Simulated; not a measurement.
# Surface bands of W(100), 15 layers

Wanted: the surface levels of W(100), 15 layers, and its levels against the vacuum.

Main program and level: unnamed code; plane-wave DFT, PBE, built-in PAW, in the first sound run; inputs show where later runs differ.

## (1) The structure

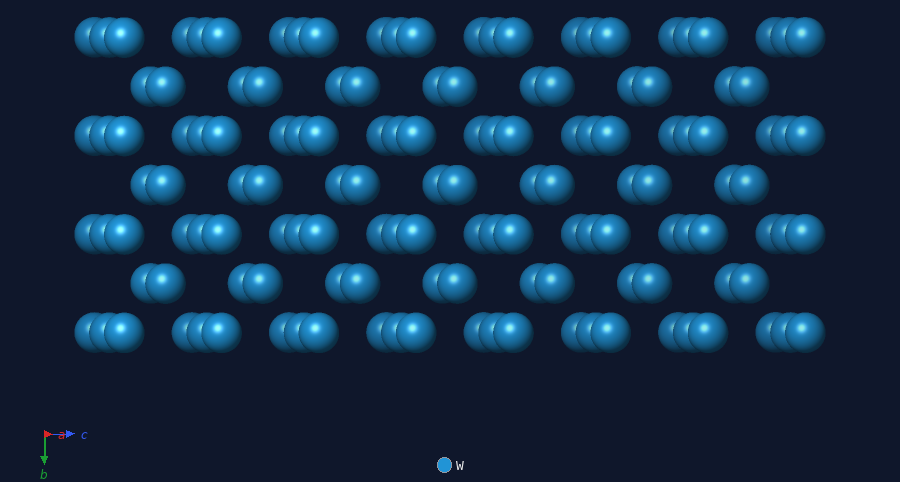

The cell as given, from the side, with the c axis across the page (tungsten blue). 2×3×1 cells are drawn. Some periodic images of atoms are drawn too.

The cell holds 15 atoms: 15 W. Cell: a = 3.160 Å, b = 3.160 Å, c = 40.120 Å, α = 90.0°, β = 90.0°, γ = 90.0°. Vacuum lies along c.

As a file:

```cif
data_structure
_symmetry_space_group_name_H-M 'P 1'
_symmetry_Int_Tables_number 1
_cell_length_a 3.1600
_cell_length_b 3.1600
_cell_length_c 40.1200
_cell_angle_alpha 90.000
_cell_angle_beta 90.000
_cell_angle_gamma 90.000
_cell_volume 400.62
loop_
_atom_site_label
_atom_site_type_symbol
_atom_site_fract_x
_atom_site_fract_y
_atom_site_fract_z
_atom_site_occupancy
W1 W 0.00000 0.00000 0.22433 1
W2 W 0.50000 0.50000 0.26371 1
W3 W 0.00000 0.00000 0.30309 1
W4 W 0.50000 0.50000 0.34247 1
W5 W 0.00000 0.00000 0.38185 1
W6 W 0.50000 0.50000 0.42124 1
W7 W 0.00000 0.00000 0.46062 1
W8 W 0.50000 0.50000 0.50000 1
W9 W 0.00000 0.00000 0.53938 1
W10 W 0.50000 0.50000 0.57876 1
W11 W 0.00000 0.00000 0.61815 1
W12 W 0.50000 0.50000 0.65753 1
W13 W 0.00000 0.00000 0.69691 1
W14 W 0.50000 0.50000 0.73629 1
W15 W 0.00000 0.00000 0.77567 1
```

## (2) Relaxing the slab

The structure is relaxed first, because levels and dipoles at a surface follow the positions of the outer atoms.

The input, input.yaml:

```yaml
crystal:
  lattice:
    - [3.16, 0.0, 0.0]
    - [0.0, 3.16, 0.0]
    - [0.0, 0.0, 40.12]
  atoms:
    - { symbol: W, position: [0.0, 0.0, 0.2243270189] }
    - { symbol: W, position: [0.5, 0.5, 0.2637088734] }
    - { symbol: W, position: [0.0, 0.0, 0.3030907278] }
    - { symbol: W, position: [0.5, 0.5, 0.3424725823] }
    - { symbol: W, position: [0.0, 0.0, 0.3818544367] }
    - { symbol: W, position: [0.5, 0.5, 0.4212362911] }
    - { symbol: W, position: [0.0, 0.0, 0.4606181456] }
    - { symbol: W, position: [0.5, 0.5, 0.5] }
    - { symbol: W, position: [0.0, 0.0, 0.5393818544] }
    - { symbol: W, position: [0.5, 0.5, 0.5787637089] }
    - { symbol: W, position: [0.0, 0.0, 0.6181455633] }
    - { symbol: W, position: [0.5, 0.5, 0.6575274177] }
    - { symbol: W, position: [0.0, 0.0, 0.6969092722] }
    - { symbol: W, position: [0.5, 0.5, 0.7362911266] }
    - { symbol: W, position: [0.0, 0.0, 0.7756729811] }
kpoints:
  mp_grid: { grid: [12, 12, 1] }
hamiltonian:
  xc: pbe
scf:
  occupations: { method: fermi_dirac, width: 0.1 }
  convergence: { dr2_threshold: 1.0e-08 }
efield:
  axis: 3
  dipole_correction: true
  ramp_position: 0.97
  ramp_width: 0.06
relax:
  f_tol: 0.01
  max_steps: 60
  constraints: [{ sites: [3, 4, 5, 6, 7, 8, 9, 10, 11] }]
output:
  write_potential: true
  write_density: true
  volumetric_format: npy
```

Started as:

```console
$ dft run input.yaml --threads 4 --pin off --max-ram 12288MiB --backend cpu --events-out ev --progress --plain --runs-dir out
```

Numbers of over 12 decimals in the logs are rounded to 6 here.

The log of the run:

```text
Engine: dft, aarch64-unknown-linux-gnu
Pseudopotentials: kind: paw
Pseudopotential: W, paw, valence charge 14, recommended cutoff 420 eV (normal), W.paw
Functional definition: PBE
  parameter kappa = 0.804
  parameter beta = 0.066725
  exchange = pbe_x(kappa = kappa, mu = beta*pi^2/3)
  correlation = pbe_c(beta = beta)
Crystal: 15 atoms, lattice volume = 400.622 Å³
Basis set: ecut = 420 eV, 7863 PW (Γ), exchange–correlation on 48×48×540 points (8 copies of the dense FFT grid, shifted against one another)
Bands: 126, of which v1, the nominal top of the filled ones, is band 105 counted from 1 (104 counted from 0)
Symmetry: 8 space group operations
k-points: 28 of 144
Non-local potential: W, projectors of the file, l = 0: 3, l = 1: 2, l = 2: 2, l = 3: 1
PAW form: soft (Blöchl's): semilocal exchange-correlation on the pseudo side does not see the compensation charge
PAW one-centre angular grid: W, 590 points (default); XC on 64 Gauss nodes
Initial density: superposition of atomic densities (neutral atoms: chi_scale 0, normalization atom), corrected by the library's trained network
Initial wavefunctions: pseudopotential atomic-orbital guess
Functional: x = pbe(κ = 0.804, μ = 0.219515), c = pbe(β = 0.066725)
SCF iter   1: F=—  HF=-155767.300408 eV  |F-HF|=—  |Δ(HF+E_count)|=         —  Δρ=7.89e-3  dr2=1.31e1  ethr=1.77e-3  p=0.000 e·Å  D=3.05e-13 V/Å  ΔV_dip=-0.00 eV  dr2_dipole=2.41e-6  V_vac-E_F(+/−)=4.17/4.17 eV  ⟨swp⟩=7.3  Hψ=15515  notcnv=0
efield: sawtooth ramp at fractional position 0.9700 (set: `efield.ramp_position`, or a place that a band, a saddle search or an elastic batch's reference lends), width 0.0600; the density the first Hamiltonian is built on has a dipole p = 0.000 e·Å; the dipole correction subtracts the counter field D = 3.05e-13 V/Å, which shifts the + side's vacuum level by -0.00 eV against the − side's; the planar-averaged density in the ramp window peaks in size at 1.8e-5 e/Å³
preconditioner: auto → LDOS  [metal: Δε(μ)=0.029 eV  Ē_g=4.853 eV  σ=0.100 eV  W_gap=0.07  n_scr=106 (ndim 8)  ℏωp=17.6 eV  f_vac=0.365  D(μ)=9.21/eV (n_scr^D=46)  β→1.0]
SCF iter   2: F=—  HF=-155767.182867 eV  |F-HF|=—  |Δ(HF+E_count)|=   1.18e-1  Δρ=2.87e-3  dr2=2.84e-1  ethr=1.77e-3  p=-0.000 e·Å  D=-8.21e-6 V/Å  ΔV_dip=0.00 eV  dr2_dipole=7.05e-6  V_vac-E_F(+/−)=4.21/4.21 eV  ⟨swp⟩=1.9  Hψ=4210  notcnv=0  defer=11
SCF iter   3: F=—  HF=-155767.175272 eV  |F-HF|=—  |Δ(HF+E_count)|=   7.59e-3  Δρ=1.84e-3  dr2=3.60e-2  ethr=1.35e-4  p=-0.000 e·Å  D=-6.62e-6 V/Å  ΔV_dip=0.00 eV  dr2_dipole=4.04e-7  V_vac-E_F(+/−)=4.22/4.22 eV  ⟨swp⟩=2.0  Hψ=4874  notcnv=0  defer=17
SCF iter   4: F=—  HF=-155767.171354 eV  |F-HF|=—  |Δ(HF+E_count)|=   3.92e-3  Δρ=3.80e-4  dr2=1.47e-3  ethr=1.72e-5  p=-0.000 e·Å  D=-3.51e-6 V/Å  ΔV_dip=0.00 eV  dr2_dipole=1.64e-7  V_vac-E_F(+/−)=4.21/4.21 eV  ⟨swp⟩=2.7  Hψ=4986  notcnv=0  defer=16
SCF iter   5: F=—  HF=-155767.171414 eV  |F-HF|=—  |Δ(HF+E_count)|=   6.01e-5  Δρ=1.31e-4  dr2=8.89e-5  ethr=7.01e-7  p=-0.000 e·Å  D=-6.70e-7 V/Å  ΔV_dip=0.00 eV  dr2_dipole=1.39e-8  V_vac-E_F(+/−)=4.21/4.21 eV  ⟨swp⟩=2.9  Hψ=5304  notcnv=0  defer=16
SCF iter   6: F=—  HF=-155767.171436 eV  |F-HF|=—  |Δ(HF+E_count)|=   2.17e-5  Δρ=4.39e-5  dr2=2.09e-5  ethr=4.23e-8  p=0.000 e·Å  D=3.48e-7 V/Å  ΔV_dip=-0.00 eV  dr2_dipole=4.81e-10  V_vac-E_F(+/−)=4.21/4.21 eV  ⟨swp⟩=2.5  Hψ=5025  notcnv=0  defer=16
SCF iter   7: F=—  HF=-155767.171436 eV  |F-HF|=—  |Δ(HF+E_count)|=   8.43e-7  Δρ=1.38e-5  dr2=1.23e-6  ethr=9.98e-9  p=0.000 e·Å  D=2.87e-7 V/Å  ΔV_dip=-0.00 eV  dr2_dipole=3.62e-10  V_vac-E_F(+/−)=4.21/4.21 eV  ⟨swp⟩=2.1  Hψ=4786  notcnv=0  defer=16
SCF iter   8: F=—  HF=-155767.171692 eV  |F-HF|=—  |Δ(HF+E_count)|=   2.55e-4  Δρ=5.36e-6  dr2=3.17e-7  ethr=5.86e-10  p=0.000 e·Å  D=1.66e-7 V/Å  ΔV_dip=-0.00 eV  dr2_dipole=1.66e-10  V_vac-E_F(+/−)=4.21/4.21 eV  ⟨swp⟩=3.1  Hψ=5976  notcnv=0  defer=15
SCF iter   9: F=—  HF=-155767.171692 eV  |F-HF|=—  |Δ(HF+E_count)|=   1.06e-7  Δρ=1.57e-6  dr2=2.95e-8  ethr=1.51e-10  p=0.000 e·Å  D=6.26e-8 V/Å  ΔV_dip=-0.00 eV  dr2_dipole=1.15e-11  V_vac-E_F(+/−)=4.21/4.21 eV  ⟨swp⟩=2.4  Hψ=5120  notcnv=0  defer=15
SCF iter  10: F=-155767.171692 eV  HF=-155767.171692 eV  |F-HF|=5.82e-10  |Δ(HF+E_count)|=   2.95e-8  Δρ=6.00e-7  dr2=4.62e-9  ethr=4.76e-12  p=0.000 e·Å  D=4.59e-9 V/Å  ΔV_dip=-0.00 eV  dr2_dipole=4.02e-12  V_vac-E_F(+/−)=4.21/4.21 eV  ⟨swp⟩=11.6  Hψ=25820  notcnv=0
SCF 1 converged in 10 iterations: F = -155767.171692 eV  dr2 = 4.62e-9
  greatest PAW one-centre occupation: 1.000 electrons in one spin orbital (limit 2), on the W atom at site 0 (counted from 0), in its partial waves of l = 0
relax step   1: F+E_penalty+E_count = -155767.17169176 eV  Δ(F+E_penalty+E_count) = +0.000e0 eV  max|allowed force component| = 1.634e0 eV/Å  Δτ_max = 0.0000 Å  (10 SCF iters, accepted)
Initial density: handed on by an earlier stage of this run
Initial wavefunctions: those handed on with the density
SCF iter   1: F=—  HF=-155766.949142 eV  |F-HF|=—  |Δ(HF+E_count)|=         —  Δρ=1.64e-2  dr2=1.21e1  ethr=3.10e-3  p=0.000 e·Å  D=4.59e-9 V/Å  ΔV_dip=-0.00 eV  dr2_dipole=1.41e-8  V_vac-E_F(+/−)=4.33/4.33 eV  ⟨swp⟩=6.4  Hψ=10046  notcnv=0  defer=1
efield: sawtooth ramp at fractional position 0.9700 (set: `efield.ramp_position`, or a place that a band, a saddle search or an elastic batch's reference lends), width 0.0600; the density the first Hamiltonian is built on has a dipole p = 0.000 e·Å; the dipole correction subtracts the counter field D = 4.59e-9 V/Å, which shifts the + side's vacuum level by -0.00 eV against the − side's; the planar-averaged density in the ramp window peaks in size at 3.4e-6 e/Å³
preconditioner: auto → LDOS  [metal: Δε(μ)=0.020 eV  Ē_g=4.988 eV  σ=0.100 eV  W_gap=0.05  n_scr=106 (ndim 8)  ℏωp=17.6 eV  f_vac=0.375  D(μ)=9.50/eV (n_scr^D=54)  β→1.0]
SCF iter   2: F=—  HF=-155766.674392 eV  |F-HF|=—  |Δ(HF+E_count)|=   2.75e-1  Δρ=5.04e-3  dr2=4.74e-1  ethr=3.10e-3  p=-0.000 e·Å  D=-1.89e-6 V/Å  ΔV_dip=0.00 eV  dr2_dipole=3.42e-8  V_vac-E_F(+/−)=4.02/4.02 eV  ⟨swp⟩=2.6  Hψ=4791  notcnv=0  defer=8
SCF iter   3: F=—  HF=-155766.645816 eV  |F-HF|=—  |Δ(HF+E_count)|=   2.86e-2  Δρ=2.41e-3  dr2=1.11e-1  ethr=2.26e-4  p=-0.000 e·Å  D=-1.36e-7 V/Å  ΔV_dip=0.00 eV  dr2_dipole=1.16e-10  V_vac-E_F(+/−)=4.20/4.20 eV  ⟨swp⟩=3.2  Hψ=6685  notcnv=0  defer=14
[...]
relax step   3: F+E_penalty+E_count = -155767.40355291 eV  Δ(F+E_penalty+E_count) = -2.319e-1 eV  max|allowed force component| = 2.264e-1 eV/Å  Δτ_max = 0.0970 Å  (10 SCF iters, accepted)
[...]
relax step   4: F+E_penalty+E_count = -155767.40771286 eV  Δ(F+E_penalty+E_count) = -4.160e-3 eV  max|allowed force component| = 2.229e-2 eV/Å  Δτ_max = 0.0198 Å  (9 SCF iters, accepted)
SCF iter   1: F=—  HF=-155767.407885 eV  |F-HF|=—  |Δ(HF+E_count)|=         —  Δρ=4.50e-4  dr2=8.06e-3  ethr=8.33e-6  p=0.000 e·Å  D=1.44e-10 V/Å  ΔV_dip=-0.00 eV  dr2_dipole=1.36e-11  V_vac-E_F(+/−)=4.12/4.12 eV  ⟨swp⟩=2.1  Hψ=5606  notcnv=0  defer=6
efield: sawtooth ramp at fractional position 0.9700 (set: `efield.ramp_position`, or a place that a band, a saddle search or an elastic batch's reference lends), width 0.0600; the density the first Hamiltonian is built on has a dipole p = 0.000 e·Å; the dipole correction subtracts the counter field D = 1.44e-10 V/Å, which shifts the + side's vacuum level by -0.00 eV against the − side's; the planar-averaged density in the ramp window peaks in size at 2.0e-6 e/Å³
preconditioner: auto → LDOS  [metal: Δε(μ)=0.013 eV  Ē_g=4.914 eV  σ=0.100 eV  W_gap=0.03  n_scr=106 (ndim 8)  ℏωp=17.6 eV  f_vac=0.369  D(μ)=10.10/eV (n_scr^D=62)  β→1.0]
SCF iter   2: F=—  HF=-155767.407717 eV  |F-HF|=—  |Δ(HF+E_count)|=   1.68e-4  Δρ=1.80e-4  dr2=5.60e-4  ethr=3.84e-6  p=0.000 e·Å  D=1.96e-8 V/Å  ΔV_dip=-0.00 eV  dr2_dipole=6.89e-13  V_vac-E_F(+/−)=4.11/4.11 eV  ⟨swp⟩=1.4  Hψ=4126  notcnv=0  defer=5
SCF iter   3: F=—  HF=-155767.407693 eV  |F-HF|=—  |Δ(HF+E_count)|=   2.37e-5  Δρ=1.17e-4  dr2=2.38e-4  ethr=2.67e-7  p=0.000 e·Å  D=2.63e-9 V/Å  ΔV_dip=-0.00 eV  dr2_dipole=8.86e-14  V_vac-E_F(+/−)=4.12/4.12 eV  ⟨swp⟩=2.8  Hψ=5173  notcnv=0  defer=5
SCF iter   4: F=—  HF=-155767.407679 eV  |F-HF|=—  |Δ(HF+E_count)|=   1.39e-5  Δρ=2.70e-5  dr2=1.47e-5  ethr=1.13e-7  p=-0.000 e·Å  D=-5.13e-9 V/Å  ΔV_dip=0.00 eV  dr2_dipole=1.01e-13  V_vac-E_F(+/−)=4.12/4.12 eV  ⟨swp⟩=2.0  Hψ=4771  notcnv=0  defer=5
SCF iter   5: F=—  HF=-155767.407884 eV  |F-HF|=—  |Δ(HF+E_count)|=   2.05e-4  Δρ=1.38e-5  dr2=2.85e-6  ethr=6.99e-9  p=-0.000 e·Å  D=-3.45e-9 V/Å  ΔV_dip=0.00 eV  dr2_dipole=1.16e-12  V_vac-E_F(+/−)=4.12/4.12 eV  ⟨swp⟩=2.1  Hψ=4978  notcnv=0  defer=5
SCF iter   6: F=—  HF=-155767.407884 eV  |F-HF|=—  |Δ(HF+E_count)|=   8.55e-8  Δρ=2.87e-6  dr2=1.37e-7  ethr=1.36e-9  p=-0.000 e·Å  D=-9.47e-10 V/Å  ΔV_dip=0.00 eV  dr2_dipole=3.87e-12  V_vac-E_F(+/−)=4.12/4.12 eV  ⟨swp⟩=2.0  Hψ=4748  notcnv=0  defer=5
SCF iter   7: F=—  HF=-155767.407884 eV  |F-HF|=—  |Δ(HF+E_count)|=   7.65e-9  Δρ=1.12e-6  dr2=1.42e-8  ethr=6.55e-11  p=-0.000 e·Å  D=-3.13e-9 V/Å  ΔV_dip=0.00 eV  dr2_dipole=6.74e-12  V_vac-E_F(+/−)=4.12/4.12 eV  ⟨swp⟩=2.9  Hψ=6013  notcnv=0  defer=5
SCF iter   8: F=-155767.407884 eV  HF=-155767.407884 eV  |F-HF|=1.95e-9  |Δ(HF+E_count)|=   4.74e-9  Δρ=3.57e-7  dr2=1.76e-9  ethr=4.76e-12  p=-0.000 e·Å  D=-1.61e-9 V/Å  ΔV_dip=0.00 eV  dr2_dipole=6.51e-13  V_vac-E_F(+/−)=4.12/4.12 eV  ⟨swp⟩=11.1  Hψ=24398  notcnv=0
SCF 5 converged in 8 iterations: F = -155767.407884 eV  dr2 = 1.76e-9
relax step   5: F+E_penalty+E_count = -155767.40788430 eV  Δ(F+E_penalty+E_count) = -1.714e-4 eV  max|allowed force component| = 1.276e-3 eV/Å  Δτ_max = 0.0051 Å  (8 SCF iters, accepted)
NSCF: frozen V_eff on 28 k-points
the band table was solved once a step of the walk had ended and its energy, with any forces and stress, was formed, with the checks that follow a solve (15909 applications of the Hamiltonian). They found nothing against the state; the energy, forces and stress were not computed again (output.eigenvalues in the input reference)
WARN: The output density's exchange-correlation potential varies sharply where the density is thin. Do not read a vacuum level from v_tot or v_xc, or from such a field of the output density. On a cell that repeats whose density bears no net charge and no dipole along the vacuum's axis use v_es (v_loc + v_h of the components); under efield.dipole_correction with no amplitude use v_es + v_field, which holds any externa [...]
SCF converged after 8 iterations
Free energy (F): -155767.407884 eV
Harris-Foulkes:  -155767.407884 eV  (|F-HF|=1.95e-9)
Internal energy: -155767.076682 eV  (E = F + TS)
E sigma→0 (E₀):  -155767.242283 eV
Entropy (-TS):   -0.331202 eV (-22.080 meV/atom)
Fermi energy:    11.760172 eV
Dipole field:    D = -0.000001 V/Å  (p = -0.000002 e·Å, saw-weighted, corrected)
Work function:   Φ+ = 4.1190 eV   Φ− = 4.1189 eV
Levels:          The Fermi level and band energies are counted from a zero that moves with the ramp; work functions are not
--- Per-component energies (eV) ---
  E_band       = -3471.839036
  E_kinetic    = 6748.338706
  E_local      = -457823.477499  (includes V_loc(G=0)·N_el)
  E_nonlocal   = 12.427488
  E_hartree    = 226521.691057
  E_xc         = -4000.623406
  E_vxc        = -3577.302427  (∫ρ·V_xc dr)
  E_paw        = -128438.136567  (= ΣΔE_a)
  E_vpaw       = -1875.230073  (= ΣTr[D̂ρ^β])
  E_aug_tail   = -0.000860  (compensation charges beyond the density's cutoff)
  E_efield     = 0.000000  (sawtooth field / dipole correction)
  E_vefield    = 0.000000  (∫n·V_field dr)
  E_ewald      = 201212.704398
  E_smearing   = -0.331202  (= −TS)
  E_closure    = 0.000000  (closes the sum)
  Σ components = -155767.407884   (vs F -155767.407884, Δ=0.00e0)
--- Forces (eV/Å), atoms counted from 1 ---
  atom   1  W     -0.00000000     0.00000000     0.00044437
  atom   2  W      0.00000000     0.00000000     0.00127600
  atom   3  W      0.00000000     0.00000000     0.00058907
  atom   4  W      0.00000000     0.00000000    -0.37740350
  atom   5  W     -0.00000000     0.00000000    -0.01004868
  atom   6  W     -0.00000000     0.00000000    -0.04678376
  atom   7  W      0.00000000     0.00000000    -0.03706479
  atom   8  W     -0.00000000     0.00000000     0.00000033
  atom   9  W     -0.00000000     0.00000000     0.03706476
  atom  10  W      0.00000000     0.00000000     0.04678395
  atom  11  W      0.00000000     0.00000000     0.01004835
  atom  12  W     -0.00000000     0.00000000     0.37740325
  atom  13  W     -0.00000000     0.00000000    -0.00058899
  atom  14  W      0.00000000     0.00000000    -0.00127616
  atom  15  W     -0.00000000     0.00000000    -0.00044433
  max |Σ_I F_I| component: 1.35e-7 eV/Å
--- Band table (eV; the first three rows and the last of 28) ---
  k-point 0: bands = [... 101 lower, 11.2339, 11.2339, 11.5017, 11.5020, 11.5473, 11.5473, 11.5781, 11.6584, ... 17 higher]
  k-point 1: bands = [... 101 lower, 11.3618, 11.3792, 11.4274, 11.4881, 11.5537, 11.7776, 11.8053, 11.8934, ... 17 higher]
  k-point 2: bands = [... 101 lower, 11.2526, 11.3323, 11.8177, 11.8620, 12.0309, 12.0516, 12.1115, 12.1921, ... 17 higher]
  k-point 27: bands = [... 101 lower, 12.2493, 12.2493, 13.7009, 13.7015, 13.8711, 13.8711, 13.8775, 13.8775, ... 17 higher]
--- Relaxed structure (5 steps of the walk, 4 accepted, 0 SCFs on fresh bases) ---
  F+E_penalty+E_count = -155767.40788430 eV   max|allowed force component| = 1.276e-3 eV/Å
  atoms:
    - { symbol: W, position: [0, 0.0, 0.226377] }
    - { symbol: W, position: [0.500000, 0.500000, 0.262001] }
    - { symbol: W, position: [0, 0.0, 0.302794] }
    - { symbol: W, position: [0.500000, 0.500000, 0.3424725823] }
    - { symbol: W, position: [0.0, 0.0, 0.381854] }
    - { symbol: W, position: [0.500000, 0.500000, 0.421236] }
    - { symbol: W, position: [0.0, 0.0, 0.4606181456] }
    - { symbol: W, position: [0.500000, 0.500000, 0.5] }
    - { symbol: W, position: [0.0, 0.0, 0.5393818544] }
    - { symbol: W, position: [0.500000, 0.500000, 0.578764] }
    - { symbol: W, position: [0.0, 0.0, 0.6181455633] }
    - { symbol: W, position: [0.500000, 0.500000, 0.6575274177] }
    - { symbol: W, position: [0, 0.0, 0.697206] }
    - { symbol: W, position: [0.500000, 0.500000, 0.737999] }
    - { symbol: W, position: [0, 0.0, 0.773623] }
```

It took 3.8 min on 4 threads of Arm Neoverse V2, shared host; peak memory 1.8 GiB.

Step by step:

```csv
step,energy less that of the first step (eV),largest force component (eV/Å)
1,0.0000,1.6341
2,0.5382,3.1003
3,-0.2319,0.2264
4,-0.2360,0.0223
5,-0.2362,0.0013
```

Relaxation step 2 was tried and not accepted.

Forces are held to the 8 operations that the run works with; a distortion that breaks them can't arise in this run.

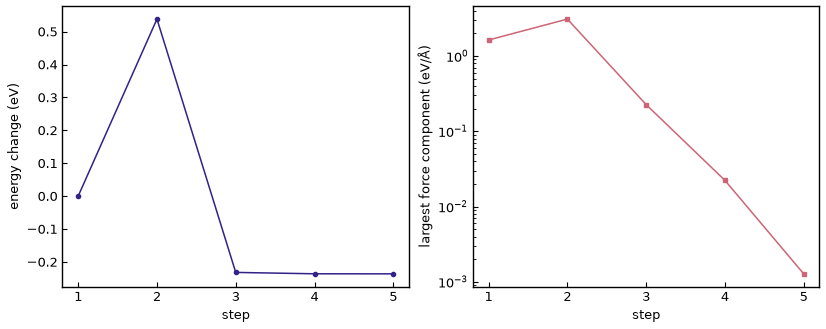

Energy and largest force along the relaxation.

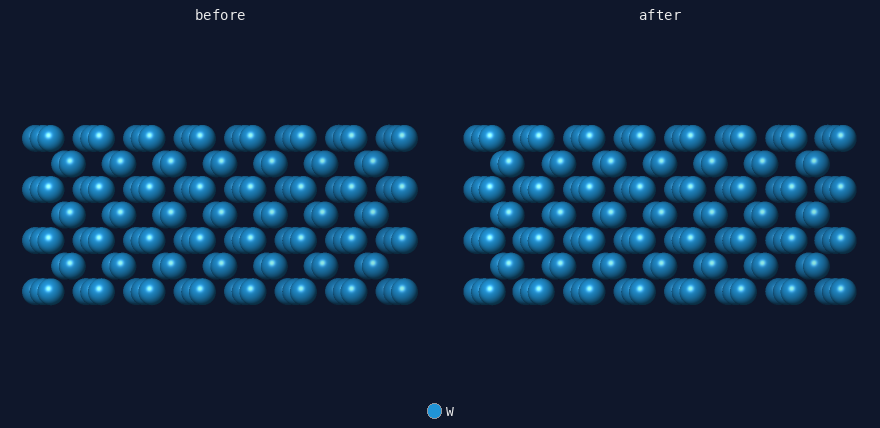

The structure before and after the relaxation, drawn at the same scale.

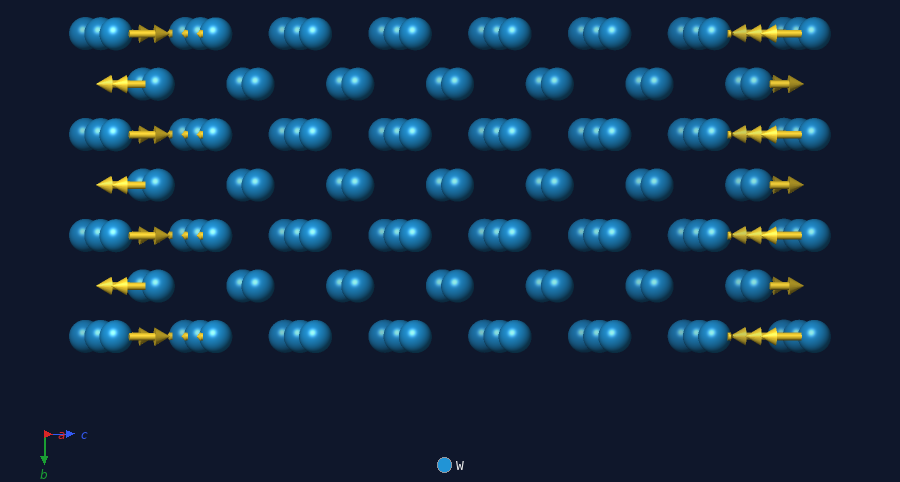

Displacements in the relaxation, exaggerated; the longest in the cell stands for 0.08 Å. 2×3×1 cells are drawn. Some periodic images of atoms are drawn too.

The atoms that moved most (Å):

```csv
atom,dx,dy,dz,length
W15,0.000,0.000,-0.082,0.082
W1,0.000,0.000,0.082,0.082
W2,0.000,0.000,-0.069,0.069
W14,0.000,0.000,0.069,0.069
W3,0.000,0.000,-0.012,0.012
W13,0.000,0.000,0.012,0.012
```

This step gave:

```
energy at zero smearing   : -155767.2423 eV
work function, upper face : 4.119 eV
```

The relaxation took 5 steps and lowered the energy by 0.24 eV; the largest force on the free atoms ends at 0.0013 eV/Å.

The work function of the upper face is 4.12 eV.

(Part 1 of 3 ends here.)

[Logs are printed without paths, hosts, clocks, repeated set-up lines and the standing remarks that a program may print on its own settings, such as how far it seeks lower states.]

[Hosts, paths, dates, database ids (printed as entryN), source tags and the programs' standing remarks are cut or masked in the printed files.]

[Maps of the electrostatic potential energy from the program leave out the sawtooth potential of an applied field or a dipole correction, so their vacuum need not be flat; planar profiles and work functions include it.]
